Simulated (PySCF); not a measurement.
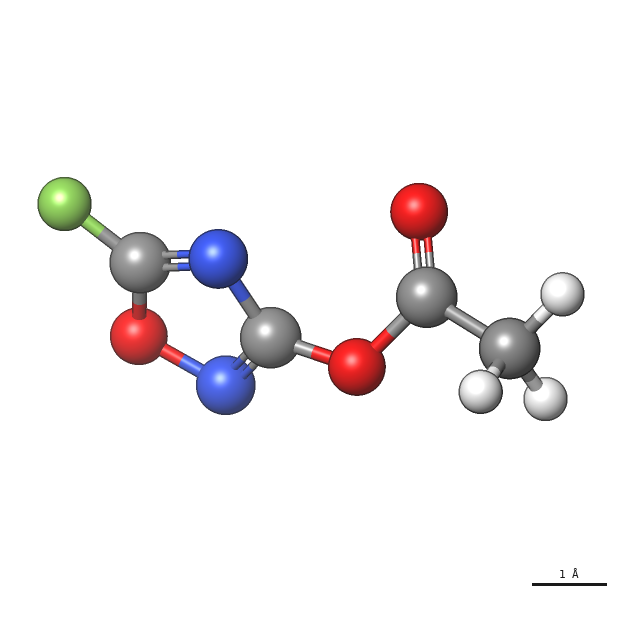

The picture shows a molecular structure as a ball-and-stick model. Double and triple bonds are drawn as two and three sticks. Colours: carbon grey, oxygen red, nitrogen blue, fluorine green, hydrogen white.

The geometry was computed by an optimisation with GFN2-xTB. No frequency run is at hand to confirm it as a minimum.

Description:

The molecule is C4H3FN2O3. As SMILES it reads `CC(=O)Oc1noc(F)n1`. Independent rings (smallest set): 1 of 5 members, 1 of them aromatic. Among its groups: ester, C–F bond. This geometry has C1 symmetry. Coordination: 1 C tetrahedral; 3 C trigonal planar; 2 O bent; 2 N bent.

More results for the same structure follow; atom numbers are the same in all pictures, views and colours differ.

**Geometry**

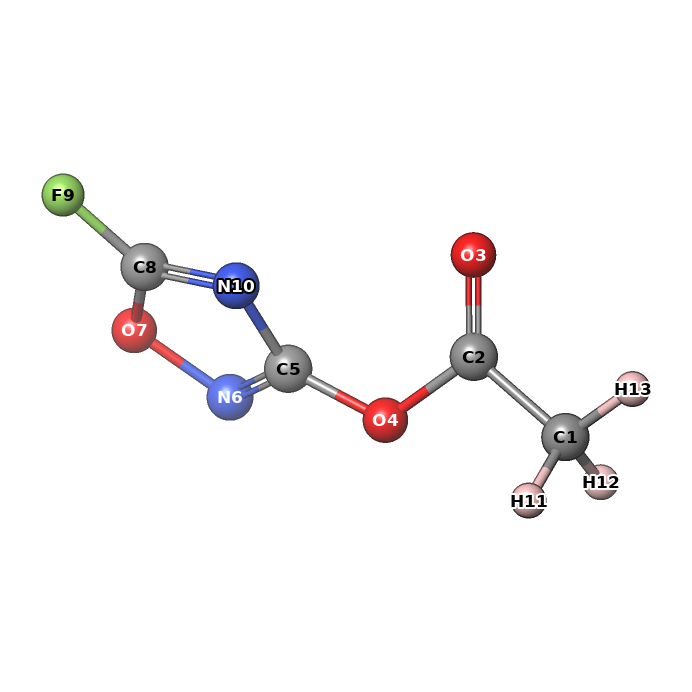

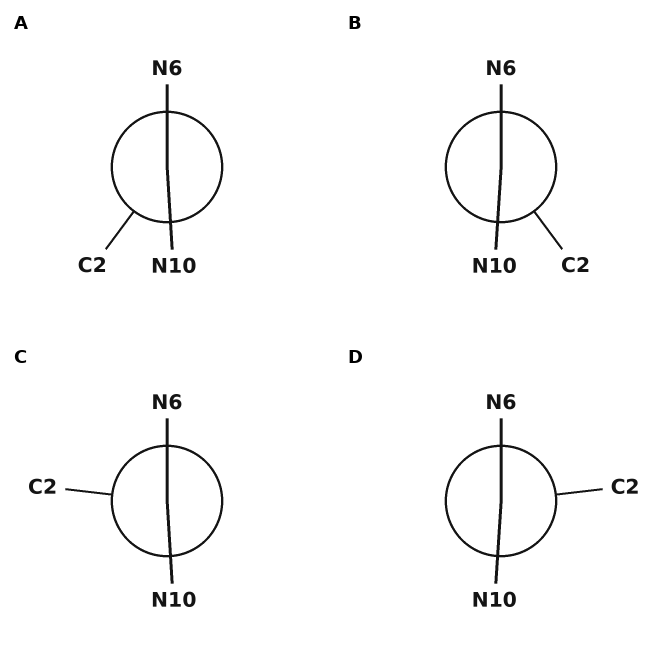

Distant atoms are faded towards the background colour. Bonds that would overlap in a projection are set slightly apart. No frequency run is at hand to confirm it as a minimum.

Which Newman projection shows the view along C5–O4, with C5 in front?

Answer. B. The torsion angle N6–C5–O4–C2 is 143°, anticlinal.

**Quadrupole coupling**

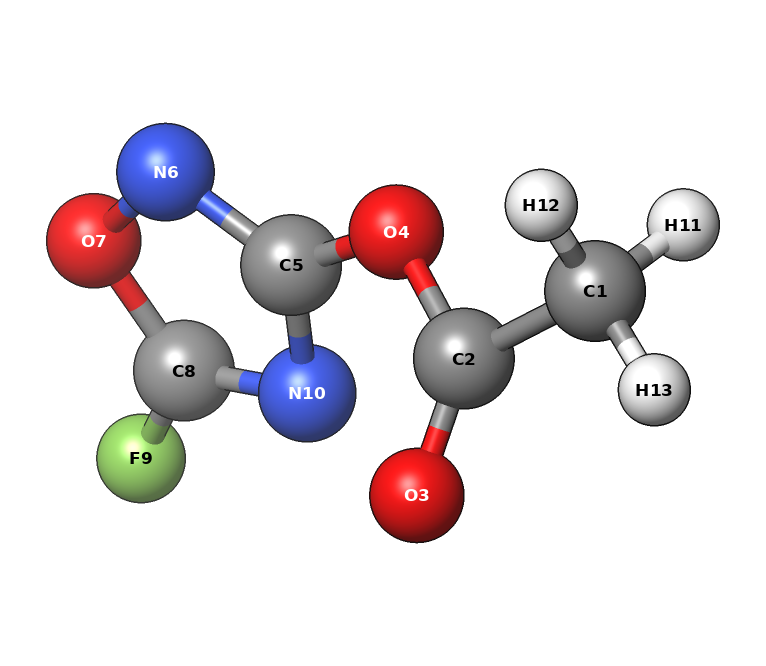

No frequency run is at hand to confirm it as a minimum. Electric field gradients from the ground-state density, B3LYP/pcJ-1 (PySCF 2.14.0), non-relativistic apart from any core potentials.

Give the largest field-gradient component, the quadrupole coupling constant and the asymmetry for 17O at O3 (Q = −25.6 mb), 17O at O4 (Q = −25.6 mb), 14N at N6 (Q = 20.44 mb), 17O at O7 (Q = −25.6 mb), 14N at N10 (Q = 20.44 mb), 2H at H11 (Q = 2.86 mb), 2H at H12 (Q = 2.86 mb).

```csv
atom,V_zz (a.u.),e²qQ/h (MHz),η
O3,−1.669,10.04,0.38
O4,1.783,−10.73,0.36
N6,1.338,6.43,0.63
O7,1.793,−10.79,0.31
N10,−0.847,−4.07,0.28
H11,0.300,0.202,0.05
H12,0.299,0.201,0.05
```

**Electronic properties**

No frequency run is at hand to confirm it as a minimum. Properties computed with B3LYP/pcJ-1, gas phase (PySCF 2.14.0).

Give the HOMO energy (Kohn–Sham orbital) at this level.

Answer. −8.21 eV.

Estimate the dipole moment.

Answer. 2.32 D.

Give the LUMO energy (Kohn–Sham orbital) at this level.

Answer. −1.25 eV.

**Spin–spin coupling**

No frequency run is at hand to confirm it as a minimum. Properties computed with B3LYP/pcJ-1 indirect spin-spin coupling, non-relativistic, gas phase (PySCF 2.14.0). Isotopes: 13C, 19F, 1H, 15N, 17O.

Give the spin–spin coupling constants of these pairs, with the number of bonds between them: C8/F9, O7/F9, F9/N10, C5/F9, N6/F9.

```
   pair  bonds apart  J (Hz)
 C8, F9            1  −358.3
 O7, F9            2    10.6
F9, N10            2   −29.4
 C5, F9            3     9.0
 N6, F9            3    14.8
```

Density functionals are unreliable for couplings to fluorine, so those rows may be far off.

Cost: the B3LYP/pcJ-1 indirect spin-spin coupling run behind this (13 atoms in its input) took 84 s (wall time) on one thread (processor not recorded).
